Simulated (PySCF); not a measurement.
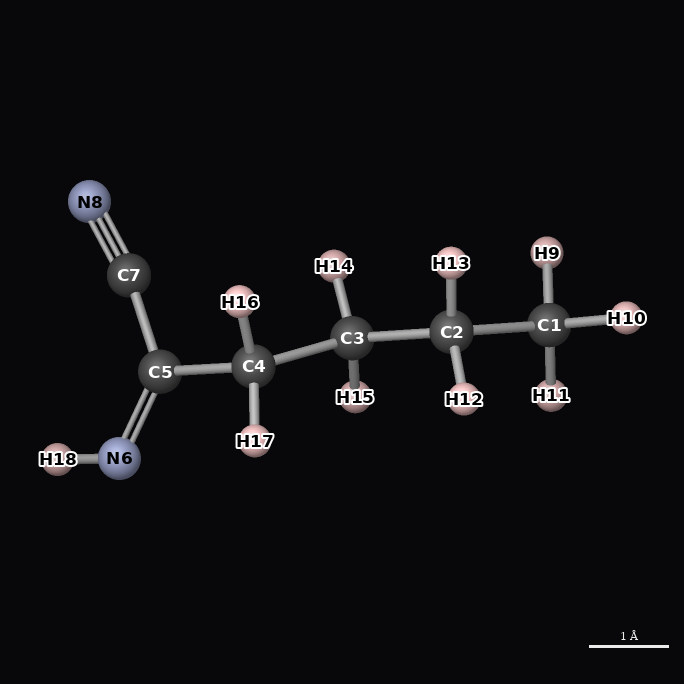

Geometry: a frame of a GFN2-xTB molecular-dynamics simulation, not a minimum.

Which atoms are bonded, and how long are the bonds? Leave out bonds to hydrogen.

```csv
bond,length (Å),order
C1–C2,1.542,single
C2–C3,1.499,single
C3–C4,1.527,single
C4–C5,1.516,single
C5–N6,1.245,double
C5–C7,1.397,single
C7–N8,1.142,triple
```

Timing: the PBE0/pcSseg-1 NMR shielding run behind this (18 atoms in its input) took 22 s of wall time on one thread of Intel Xeon Platinum 8488C, with a peak memory of 0.88 GiB. The host was shared, so the time is rough.
